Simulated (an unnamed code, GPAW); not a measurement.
# Screening of a field by BaS (001), 8 units

Wanted: the out-of-plane polarisability of BaS (001), 8 units.

Calculated with GPAW 26.7.0 and the unnamed code; unnamed-code plane waves; layer without images along its normal, relaxation of atoms and in-plane cell, in the first sound run; inputs show where later runs differ.

## Step 1: The structure

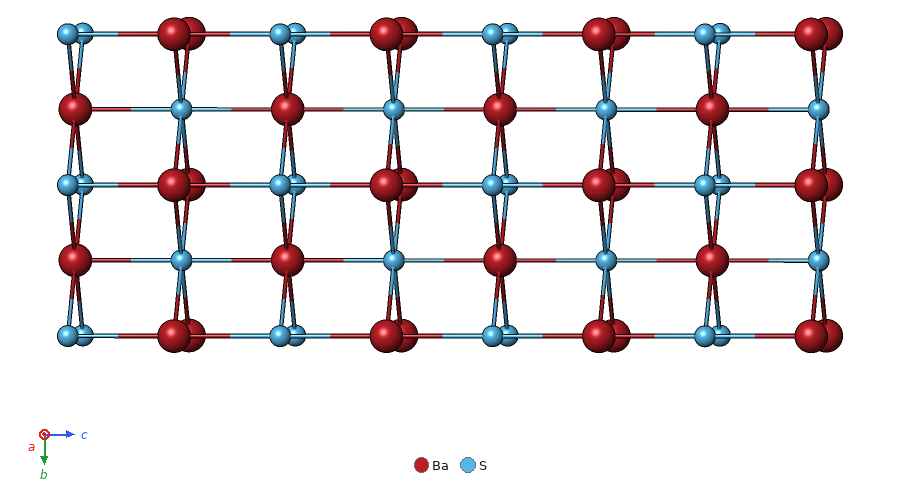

The cell as given, from the side, with the c axis across the page (barium red, sulfur blue). 1×2×1 cells are drawn. Some periodic images of atoms are drawn too.

The cell holds 16 atoms: 8 Ba and 8 S. Cell: a = 4.518 Å, b = 4.518 Å, c = 40.365 Å, α = 90.0°, β = 90.0°, γ = 90.0°. It derives from BaS (rocksalt BaS). Vacuum lies along c.

As a file:

```cif
data_structure
_symmetry_space_group_name_H-M 'P 1'
_symmetry_Int_Tables_number 1
_cell_length_a 4.5184
_cell_length_b 4.5184
_cell_length_c 40.3650
_cell_angle_alpha 90.000
_cell_angle_beta 90.000
_cell_angle_gamma 90.000
_cell_volume 824.09
loop_
_atom_site_label
_atom_site_type_symbol
_atom_site_fract_x
_atom_site_fract_y
_atom_site_fract_z
_atom_site_occupancy
Ba1 Ba 0.50000 0.50000 0.22297 1
S2 S 0.00000 0.00000 0.22297 1
Ba3 Ba 0.00000 0.00000 0.30212 1
S4 S 0.50000 0.50000 0.30212 1
Ba5 Ba 0.50000 0.50000 0.38127 1
S6 S 0.00000 0.00000 0.38127 1
Ba7 Ba 0.00000 0.00000 0.46042 1
S8 S 0.50000 0.50000 0.46042 1
Ba9 Ba 0.50000 0.50000 0.53958 1
S10 S 0.00000 0.00000 0.53958 1
Ba11 Ba 0.00000 0.00000 0.61873 1
S12 S 0.50000 0.50000 0.61873 1
Ba13 Ba 0.50000 0.50000 0.69788 1
S14 S 0.00000 0.00000 0.69788 1
Ba15 Ba 0.00000 0.00000 0.77703 1
S16 S 0.50000 0.50000 0.77703 1
```

## Step 2: Relaxation

Forces are removed first; all later runs use this geometry.

input.yaml reads:

```yaml
crystal:
  lattice:
    - [4.51841233, 0.0, 0.0]
    - [0.0, 4.51841233, 0.0]
    - [0.0, 0.0, 40.365]
  atoms:
    - { symbol: Ba, position: [0.5, 0.5, 0.2229654404] }
    - { symbol: S, position: [0.0, 0.0, 0.2229654404] }
    - { symbol: Ba, position: [0.0, 0.0, 0.3021181717] }
    - { symbol: S, position: [0.5, 0.5, 0.3021181717] }
    - { symbol: Ba, position: [0.5, 0.5, 0.381270903] }
    - { symbol: S, position: [0.0, 0.0, 0.381270903] }
    - { symbol: Ba, position: [0.0, 0.0, 0.4604236343] }
    - { symbol: S, position: [0.5, 0.5, 0.4604236343] }
    - { symbol: Ba, position: [0.5, 0.5, 0.5395763657] }
    - { symbol: S, position: [0.0, 0.0, 0.5395763657] }
    - { symbol: Ba, position: [0.0, 0.0, 0.618729097] }
    - { symbol: S, position: [0.5, 0.5, 0.618729097] }
    - { symbol: Ba, position: [0.5, 0.5, 0.6978818283] }
    - { symbol: S, position: [0.0, 0.0, 0.6978818283] }
    - { symbol: Ba, position: [0.0, 0.0, 0.7770345596] }
    - { symbol: S, position: [0.5, 0.5, 0.7770345596] }
  periodic: [true, true, false]
kpoints:
  mp_grid: { grid: [6, 6, 1] }
hamiltonian:
  xc: pbe
scf:
  occupations: { method: fermi_dirac, width: 0.05 }
relax:
  f_tol: 0.01
  max_steps: 90
  cell: {}
```

Started as:

```bash
$ dft run input.yaml --threads 4 --pin off --max-ram 8192MiB --backend cpu --events-out ev --progress --plain --runs-dir out
```

Numbers of over 12 decimals in the logs are rounded to 6 here.

Output:

```text
Warning: crystal.periodic: the lattice vector that does not repeat stood 0.000° off the slab's normal, 40.365 Å along it as the deck builds it. The run solves the slab on a vector along the normal, 68.530 Å long, with every atom where it was (on the deck's vector they left 18.00 Å outside them, and the widest stretch free of ions among them is 3.20 Å). A fractional position that the run reports is one of the run's ce [...]
crystal.periodic: the lattice vector that does not repeat stood 0.000° off the slab's normal, 40.365 Å along it as the deck builds it. The run solves the slab on a vector along the normal, 68.530 Å long, with every atom where it was (on the deck's vector they left 18.00 Å outside them, and the widest stretch free of ions among them is 3.20 Å). A fractional position that the run reports is one of the run's cell, which [...]
Engine: dft, aarch64-unknown-linux-gnu
Pseudopotentials: kind: paw
Pseudopotential: Ba, paw, valence charge 10, recommended cutoff 420 eV (normal), Ba.paw
Pseudopotential: S, paw, valence charge 6, recommended cutoff 420 eV (normal), S.paw
Functional definition: PBE
  parameter kappa = 0.804
  parameter beta = 0.066725
  exchange = pbe_x(kappa = kappa, mu = beta*pi^2/3)
  correlation = pbe_c(beta = beta)
Crystal: 16 atoms, lattice volume = 1399.112 Å³
Basis set: ecut = 420 eV, 27413 PW (Γ), exchange–correlation on 64×64×960 points (8 copies of the dense FFT grid, shifted against one another)
Bands: 80, of which v1, the nominal top of the filled ones, is band 64 counted from 1 (63 counted from 0)
Symmetry: 16 space group operations
Space group: P4/nmm (ITA 129), of the structure as read, at distance tolerance 1.1e-4 Å
k-points: 10 of 36
Non-local potential: Ba, projectors of the file, l = 0: 3, l = 1: 2, l = 2: 2, l = 3: 2
Non-local potential: S, projectors of the file, l = 0: 2, l = 1: 2, l = 2: 2
PAW form: soft (Blöchl's): semilocal exchange-correlation on the pseudo side does not see the compensation charge
PAW one-centre angular grid: Ba, 194 points (default); XC on 64 Gauss nodes
PAW one-centre angular grid: S, 110 points (default); XC on 64 Gauss nodes
Initial density: superposition of atomic densities (neutral atoms: chi_scale 0, normalization atom), corrected by the library's trained network
Initial wavefunctions: pseudopotential atomic-orbital guess
Functional: x = pbe(κ = 0.804, μ = 0.219515), c = pbe(β = 0.066725)
SCF iter   1: F=—  HF=-54846.106257 eV  |F-HF|=—  |Δ(HF+E_count)|=         —  Δρ=5.61e-4  dr2=1.25e-2  ethr=1.77e-3  ⟨swp⟩=23.4  Hψ=7841  notcnv=0  defer=9
preconditioner: auto → Resta (q_TF=auto, 1.831 Å⁻¹)  ε∞=1.9  [insulator: Δε(μ)=2.132 eV  Ē_g=10.865 eV  σ=0.050 eV  W_gap=1.00  n_scr=138 (ndim 8)  ℏωp=10.5 eV  f_vac=0.611  D(μ)=0.00/eV (n_scr^D=0)  ε∞_Penn≈1.9  vacuum switching on, ρ_ref=8.6e-3 e/Å³]
SCF iter   2: F=—  HF=-54846.108937 eV  |F-HF|=—  |Δ(HF+E_count)|=   2.68e-3  Δρ=2.07e-4  dr2=8.74e-4  ethr=9.76e-6  ⟨swp⟩=3.2  Hψ=2090  notcnv=0  defer=69
SCF iter   3: F=—  HF=-54846.109682 eV  |F-HF|=—  |Δ(HF+E_count)|=   7.46e-4  Δρ=9.67e-5  dr2=2.00e-4  ethr=6.83e-7  ⟨swp⟩=3.0  Hψ=1600  notcnv=0  defer=69
SCF iter   4: F=—  HF=-54846.110138 eV  |F-HF|=—  |Δ(HF+E_count)|=   4.56e-4  Δρ=4.57e-5  dr2=8.29e-5  ethr=1.56e-7  ⟨swp⟩=2.9  Hψ=1416  notcnv=0  defer=69
SCF iter   5: F=—  HF=-54846.111195 eV  |F-HF|=—  |Δ(HF+E_count)|=   1.06e-3  Δρ=1.05e-5  dr2=2.40e-6  ethr=6.48e-8  ⟨swp⟩=2.9  Hψ=1294  notcnv=0  defer=77
SCF iter   6: F=—  HF=-54846.111197 eV  |F-HF|=—  |Δ(HF+E_count)|=   1.90e-6  Δρ=3.16e-6  dr2=3.65e-7  ethr=1.87e-9  ⟨swp⟩=2.9  Hψ=1659  notcnv=0  defer=77
SCF iter   7: F=-54846.111197 eV  HF=-54846.111197 eV  |F-HF|=8.89e-8  |Δ(HF+E_count)|=   2.08e-7  Δρ=1.06e-6  dr2=2.50e-8  ethr=7.81e-11  ⟨swp⟩=6.6  Hψ=3522  notcnv=0
SCF 1 converged in 7 iterations: F = -54846.111197 eV  dr2 = 2.50e-8
  greatest PAW one-centre occupation: 0.955 electrons in one spin orbital (limit 2), on the Ba atom at site 12 (counted from 0), in its partial waves of l = 0
relax step   1: F+E_penalty+E_count = -54846.11119698 eV  Δ(F+E_penalty+E_count) = +0.000e0 eV  max|allowed force component| = 1.418e-1 eV/Å  Δτ_max = 0.0000 Å  P = +0.197 N/m  Ω = 1399.112 Å³  fix = [c, alpha, beta]  reactions: c +0.000 N/m  (7 SCF iters, dr2 threshold 1.00e-7 eV, accepted)
Crystal: 16 atoms, lattice volume = 1401.209 Å³
Basis set: ecut = 420 eV, 27453 PW (Γ), exchange–correlation on 64×64×960 points (8 copies of the dense FFT grid, shifted against one another)
Initial density: handed on by an earlier stage of this run
Initial wavefunctions: those handed on with the density
iter 1 solved again at ethr=5.42e-5 eV; its pass at ethr=3.10e-3 eV (dr2=6.94e-2 eV) is discarded
SCF iter   1: F=—  HF=-54846.136472 eV  |F-HF|=—  |Δ(HF+E_count)|=         —  Δρ=1.20e-3  dr2=6.89e-2  ethr=5.42e-5  ⟨swp⟩=4.7  Hψ=4489  notcnv=0  defer=3
preconditioner: auto → Resta (q_TF=auto, 1.831 Å⁻¹)  ε∞=1.9  [insulator: Δε(μ)=2.159 eV  Ē_g=10.875 eV  σ=0.050 eV  W_gap=1.00  n_scr=146 (ndim 8)  ℏωp=10.5 eV  f_vac=0.610  D(μ)=0.00/eV (n_scr^D=0)  ε∞_Penn≈1.9  vacuum switching on, ρ_ref=8.6e-3 e/Å³]
SCF iter   2: F=—  HF=-54846.124809 eV  |F-HF|=—  |Δ(HF+E_count)|=   1.17e-2  Δρ=5.40e-4  dr2=9.68e-3  ethr=5.38e-5  ⟨swp⟩=5.9  Hψ=1569  notcnv=0  defer=16
SCF iter   3: F=—  HF=-54846.123326 eV  |F-HF|=—  |Δ(HF+E_count)|=   1.48e-3  Δρ=3.35e-4  dr2=2.34e-3  ethr=7.57e-6  ⟨swp⟩=3.3  Hψ=1592  notcnv=0  defer=41
SCF iter   4: F=—  HF=-54846.123438 eV  |F-HF|=—  |Δ(HF+E_count)|=   1.12e-4  Δρ=1.49e-4  dr2=7.47e-4  ethr=1.83e-6  ⟨swp⟩=2.3  Hψ=1144  notcnv=0  defer=41
SCF iter   5: F=—  HF=-54846.124439 eV  |F-HF|=—  |Δ(HF+E_count)|=   1.00e-3  Δρ=3.95e-5  dr2=4.34e-5  ethr=5.84e-7  ⟨swp⟩=3.1  Hψ=1382  notcnv=0  defer=41
SCF iter   6: F=—  HF=-54846.124447 eV  |F-HF|=—  |Δ(HF+E_count)|=   8.14e-6  Δρ=9.75e-6  dr2=2.54e-6  ethr=3.39e-8  ⟨swp⟩=2.6  Hψ=1501  notcnv=0  defer=41
SCF iter   7: F=-54846.124447 eV  HF=-54846.124447 eV  |F-HF|=2.54e-8  |Δ(HF+E_count)|=   7.92e-7  Δρ=3.26e-6  dr2=2.47e-7  ethr=9.82e-10  ⟨swp⟩=6.0  Hψ=3315  notcnv=0
SCF 2 converged in 7 iterations: F = -54846.124447 eV  dr2 = 2.47e-7
relax step   2: F+E_penalty+E_count = -54846.12444747 eV  Δ(F+E_penalty+E_count) = -1.325e-2 eV  max|allowed force component| = 6.286e-2 eV/Å  Δτ_max = 0.0785 Å  P = -0.064 N/m  Ω = 1401.209 Å³  energy of the carried Pulay correction = -7.574e-6 eV  fix = [c, alpha, beta]  reactions: c +0.000 N/m  (7 SCF iters, dr2 threshold 1.26e-6 eV, accepted)
Crystal: 16 atoms, lattice volume = 1400.852 Å³
iter 1 solved again at ethr=1.69e-6 eV; its pass at ethr=3.10e-3 eV (dr2=2.17e-3 eV) is discarded
SCF iter   1: F=—  HF=-54846.125201 eV  |F-HF|=—  |Δ(HF+E_count)|=         —  Δρ=1.72e-4  dr2=2.03e-3  ethr=1.69e-6  ⟨swp⟩=4.9  Hψ=4019  notcnv=0  defer=2
preconditioner: auto → Resta (q_TF=auto, 1.831 Å⁻¹)  ε∞=1.9  [insulator: Δε(μ)=2.066 eV  Ē_g=10.889 eV  σ=0.050 eV  W_gap=1.00  n_scr=146 (ndim 8)  ℏωp=10.5 eV  f_vac=0.610  D(μ)=0.00/eV (n_scr^D=0)  ε∞_Penn≈1.9  vacuum switching on, ρ_ref=8.6e-3 e/Å³]
SCF iter   2: F=—  HF=-54846.124794 eV  |F-HF|=—  |Δ(HF+E_count)|=   4.07e-4  Δρ=1.10e-4  dr2=2.52e-4  ethr=1.59e-6  ⟨swp⟩=2.4  Hψ=1225  notcnv=0
SCF iter   3: F=—  HF=-54846.124768 eV  |F-HF|=—  |Δ(HF+E_count)|=   2.59e-5  Δρ=4.75e-5  dr2=6.24e-5  ethr=1.97e-7  ⟨swp⟩=3.0  Hψ=1497  notcnv=0
SCF iter   4: F=—  HF=-54846.125863 eV  |F-HF|=—  |Δ(HF+E_count)|=   1.10e-3  Δρ=1.25e-5  dr2=6.73e-6  ethr=4.88e-8  ⟨swp⟩=2.4  Hψ=1446  notcnv=0
SCF iter   5: F=—  HF=-54846.125863 eV  |F-HF|=—  |Δ(HF+E_count)|=   3.71e-7  Δρ=5.04e-6  dr2=7.45e-7  ethr=5.26e-9  ⟨swp⟩=3.0  Hψ=1534  notcnv=0
SCF iter   6: F=-54846.125863 eV  HF=-54846.125863 eV  |F-HF|=4.83e-8  |Δ(HF+E_count)|=   1.74e-7  Δρ=1.55e-6  dr2=1.01e-7  ethr=1.93e-10  ⟨swp⟩=6.1  Hψ=3296  notcnv=0
SCF 3 converged in 6 iterations: F = -54846.125863 eV  dr2 = 1.01e-7
relax step   3: F+E_penalty+E_count = -54846.12586296 eV  Δ(F+E_penalty+E_count) = -1.415e-3 eV  max|allowed force component| = 1.179e-2 eV/Å  Δτ_max = 0.0168 Å  P = -0.071 N/m  Ω = 1400.852 Å³  energy of the carried Pulay correction = -6.286e-6 eV  fix = [c, alpha, beta]  reactions: c +0.000 N/m  (6 SCF iters, dr2 threshold 2.47e-7 eV, accepted)
[...]
relax step   4: F+E_penalty+E_count = -54846.12598503 eV  Δ(F+E_penalty+E_count) = -1.221e-4 eV  max|allowed force component| = 1.574e-3 eV/Å  Δτ_max = 0.0051 Å  P = +0.008 N/m  Ω = 1400.266 Å³  energy of the carried Pulay correction = -4.170e-6 eV  fix = [c, alpha, beta]  reactions: c +0.000 N/m  (6 SCF iters, dr2 threshold 8.69e-9 eV, accepted)
Initial wavefunctions: pseudopotential atomic-orbital guess (no wavefunctions were taken with the density)
iter 1 solved again at ethr=8.31e-8 eV; its pass at ethr=3.10e-3 eV (dr2=1.06e-4 eV) is discarded
SCF iter   1: F=—  HF=-54846.124866 eV  |F-HF|=—  |Δ(HF+E_count)|=         —  Δρ=1.07e-6  dr2=1.91e-8  ethr=8.31e-8  ⟨swp⟩=7.5  Hψ=11861  notcnv=0
eigensolver tolerance schedule: the retry pair's looser diagonalisation over-reported the residual by 5573.36 of it (diagonalisation noise at 0.18 of the residual, at the tolerance the schedule requests for it); recorded, not acted on — ethr = c·dr2/N_el stays at c = 1.0e-1
preconditioner: auto → Resta (q_TF=auto, 1.831 Å⁻¹)  ε∞=1.9  [insulator: Δε(μ)=2.076 eV  Ē_g=10.886 eV  σ=0.050 eV  W_gap=1.00  n_scr=146 (ndim 8)  ℏωp=10.5 eV  f_vac=0.610  D(μ)=0.00/eV (n_scr^D=0)  ε∞_Penn≈1.9  vacuum switching on, ρ_ref=8.6e-3 e/Å³]
SCF iter   2: F=—  HF=-54846.125987 eV  |F-HF|=—  |Δ(HF+E_count)|=   1.12e-3  Δρ=7.23e-7  dr2=1.06e-8  ethr=1.49e-11  ⟨swp⟩=5.3  Hψ=2864  notcnv=0
SCF iter   3: F=—  HF=-54846.125988 eV  |F-HF|=—  |Δ(HF+E_count)|=   7.45e-7  Δρ=3.89e-7  dr2=2.00e-9  ethr=8.29e-12  ⟨swp⟩=2.0  Hψ=1040  notcnv=0
SCF iter   4: F=—  HF=-54846.125990 eV  |F-HF|=—  |Δ(HF+E_count)|=   1.95e-6  Δρ=1.26e-7  dr2=4.38e-10  ethr=1.56e-12  ⟨swp⟩=3.2  Hψ=1722  notcnv=0
SCF iter   5: F=—  HF=-54846.125990 eV  |F-HF|=—  |Δ(HF+E_count)|=   9.30e-8  Δρ=6.73e-8  dr2=1.33e-10  ethr=1.00e-12  ⟨swp⟩=2.1  Hψ=1035  notcnv=0
SCF iter   6: F=—  HF=-54846.125990 eV  |F-HF|=—  |Δ(HF+E_count)|=   2.36e-8  Δρ=3.64e-8  dr2=2.66e-11  ethr=1.00e-12  ⟨swp⟩=2.0  Hψ=1021  notcnv=0
SCF iter   7: F=-54846.125990 eV  HF=-54846.125990 eV  |F-HF|=2.80e-9  |Δ(HF+E_count)|=   1.38e-9  Δρ=1.18e-8  dr2=1.56e-12  ethr=1.00e-12  ⟨swp⟩=8.3  Hψ=4486  notcnv=0
SCF 5 converged in 7 iterations: F = -54846.125990 eV  dr2 = 1.56e-12
relax step   5: F+E_penalty+E_count = -54846.12598978 eV  Δ(F+E_penalty+E_count) = -4.752e-6 eV  max|allowed force component| = 1.560e-3 eV/Å  Δτ_max = 0.0000 Å  P = +0.008 N/m  Ω = 1400.266 Å³  fix = [c, alpha, beta]  reactions: c +0.000 N/m  stress off target by 8.24e-3 N/m on what of the cell is left free  SCF on the basis re-selected at this cell (its energy is not comparable with the rows above)  (7 SCF iters)
basis re-selected at this cell: Δ(F+E_penalty+E_count) = -4.752e-6 eV, ΔP = -0.000 N/m vs the last step (what re-selecting the basis moved, of the pressure what is left beyond the Pulay correction that the steps carried, after the strain that the cell walked since its last selection, with what the two solves' SCF thresholds leave and, on support functions, any second-order correction that the steps lacked; it is no m [...]
SCF converged after 7 iterations
Free energy (F): -54846.125990 eV
Harris-Foulkes:  -54846.125990 eV  (|F-HF|=2.80e-9)
Internal energy: -54846.125990 eV  (E = F + TS)
E sigma→0 (E₀):  -54846.125990 eV
Fermi energy:    -3.160937 eV
--- Per-component energies (eV) ---
  E_band       = -1712.907250
  E_kinetic    = 2207.599940
  E_local      = -628292.857682  (includes V_loc(G=0)·N_el)
  E_nonlocal   = 681.116276
  E_hartree    = 312906.825658
  E_xc         = -2131.454960
  E_vxc        = -1796.933580  (∫ρ·V_xc dr)
  E_paw        = -46608.691349  (= ΣΔE_a)
  E_vpaw       = -325.483465  (= ΣTr[D̂ρ^β])
  E_aug_tail   = -0.000000  (compensation charges beyond the density's cutoff)
  E_ewald      = 306391.336127
  E_smearing   = -0.000000  (= −TS)
  E_closure    = -0.000000  (closes the sum)
  Σ components = -54846.125990   (vs F -54846.125990, Δ=0.00e0)
--- Forces (eV/Å), atoms counted from 1 ---
  atom   1  Ba    -0.00000000     0.00000000     0.00041405
  atom   2  S      0.00000000     0.00000000    -0.00099787
  atom   3  Ba     0.00000000     0.00000000     0.00155997
  atom   4  S      0.00000000     0.00000000    -0.00147683
  atom   5  Ba     0.00000000     0.00000000    -0.00031296
  atom   6  S      0.00000000     0.00000000     0.00122109
  atom   7  Ba     0.00000000     0.00000000    -0.00094176
  atom   8  S      0.00000000     0.00000000    -0.00067791
  atom   9  Ba     0.00000000     0.00000000     0.00094176
  atom  10  S      0.00000000     0.00000000     0.00067791
  atom  11  Ba     0.00000000     0.00000000     0.00031296
  atom  12  S      0.00000000     0.00000000    -0.00122109
  atom  13  Ba     0.00000000     0.00000000    -0.00155997
  atom  14  S      0.00000000     0.00000000     0.00147683
  atom  15  Ba    -0.00000000     0.00000000    -0.00041405
  atom  16  S      0.00000000     0.00000000     0.00099787
  max |Σ_I F_I| component: 6.51e-19 eV/Å
--- 2D stress c σ (N/m, compression-positive) ---
        0.008236       0.000000       0.000000
        0.000000       0.008236       0.000000
        0.000000       0.000000       0.000000
  P = ½ c Tr σ = 0.0082 N/m
--- Relaxed structure (4 steps of the walk, 4 accepted, 1 SCFs on fresh bases) ---
  F+E_penalty+E_count = -54846.12598978 eV   max|allowed force component| = 1.560e-3 eV/Å   (the final SCF, on the basis selected at the relaxed cell)
  cell:  # Å, volume = 1400.2661 Å³
    - [4.520276, 0, 0.0]
    - [0, 4.520276, 0.0]
    - [0.0, 0.0, 68.529999993016]
  atoms:
    - { symbol: Ba, position: [0.5, 0.5, 0.130913] }
    - { symbol: S, position: [0, 0, 0.130832] }
    - { symbol: Ba, position: [0, 0, 0.176902] }
    - { symbol: S, position: [0.5, 0.5, 0.176744] }
    - { symbol: Ba, position: [0.5, 0.5, 0.223996] }
    - { symbol: S, position: [0, 0, 0.224088] }
    - { symbol: Ba, position: [0, 0, 0.271016] }
    - { symbol: S, position: [0.5, 0.5, 0.270969] }
    - { symbol: Ba, position: [0.5, 0.5, 0.317996] }
    - { symbol: S, position: [0, 0, 0.318043] }
    - { symbol: Ba, position: [0, 0, 0.365016] }
    - { symbol: S, position: [0.5, 0.5, 0.364924] }
    - { symbol: Ba, position: [0.5, 0.5, 0.412110] }
    - { symbol: S, position: [0, 0, 0.412268] }
    - { symbol: Ba, position: [0, 0, 0.458099] }
    - { symbol: S, position: [0.5, 0.5, 0.458180] }
```

The job ended after 3.4 min (4 threads of Arm Neoverse N1, shared host; peak memory 3.3 GiB).

Step by step:

```
step  energy less that of the first step (eV)  largest force component (eV/Å)  volume (Å³)
   1                                   0.0000                          0.1418      1399.11
   2                                  -0.0133                          0.0629      1401.21
   3                                  -0.0147                          0.0118      1400.85
   4                                  -0.0148                          0.0016      1400.27
  5*                                  -0.0148                          0.0016      1400.27
```

Relaxation steps marked * repeat the geometry before them on a plane-wave basis chosen anew for their cell, so energy and pressure can jump there.

Forces are held to the 16 operations that the run works with; a distortion that breaks them can't arise in this run.

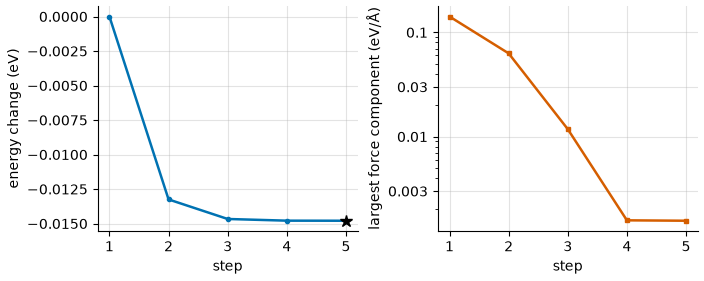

Energy and largest force along the relaxation. Stars mark steps on a basis chosen anew.

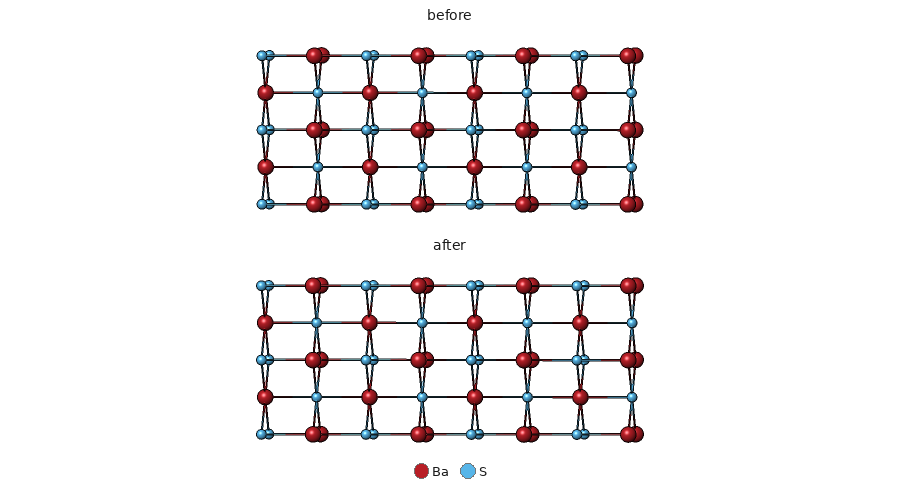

Before and after, at one scale.

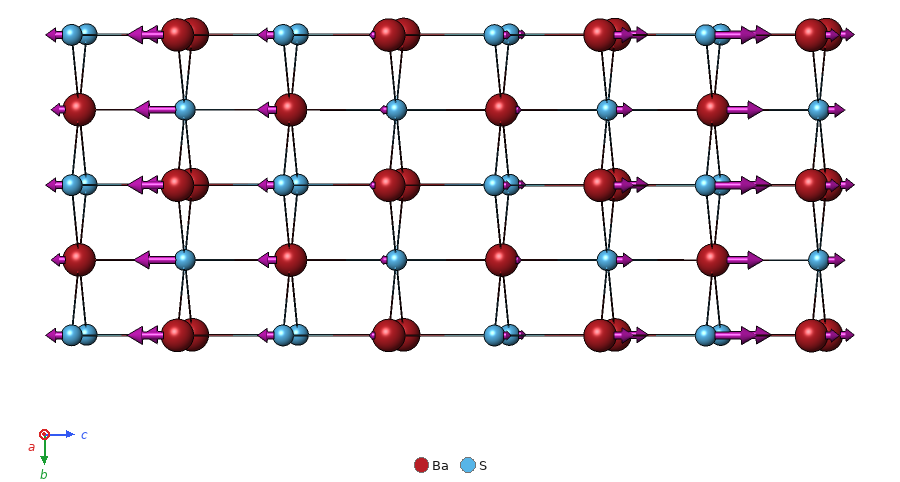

Displacements in the relaxation, exaggerated, measured against the changing cell; the longest in the cell stands for 0.08 Å. 1×2×1 cells are drawn. Some periodic images of atoms are drawn too.

| cell as run | before | after | change |
| --- | --- | --- | --- |
| a (Å) | 4.518 | 4.520 | +0.0 % |
| b (Å) | 4.518 | 4.520 | +0.0 % |

The atoms that moved most (Å, along periodic axes as changes of fractional coordinates times the final cell, across vacuum about the mean position):

| atom | dx | dy | dz | length |
| --- | --- | --- | --- | --- |
| S4 | 0.000 | 0.000 | -0.083 | 0.083 |
| S14 | 0.000 | 0.000 | 0.083 | 0.083 |
| Ba13 | 0.000 | 0.000 | 0.072 | 0.072 |
| Ba3 | 0.000 | 0.000 | -0.072 | 0.072 |
| Ba11 | 0.000 | 0.000 | 0.040 | 0.040 |
| Ba5 | 0.000 | 0.000 | -0.040 | 0.040 |
| S2 | 0.000 | 0.000 | -0.034 | 0.034 |
| S16 | 0.000 | 0.000 | 0.034 | 0.034 |

This step gave:

| Property | Result |
| --- | --- |
| free energy | -54846.1260 eV |
| gap by band count | 2.076 eV |
| symmetry operations | 16 |

The relaxation lowered the energy of the cell by 0.0148 eV.

(Part 1 of 3 ends here.)

[Logs are printed without paths, hosts, clocks, repeated set-up lines and the standing remarks that a program may print on its own settings, such as how far it seeks lower states.]

[Hosts, paths, dates, database ids (printed as entryN), source tags and the programs' standing remarks are cut or masked in the printed files.]
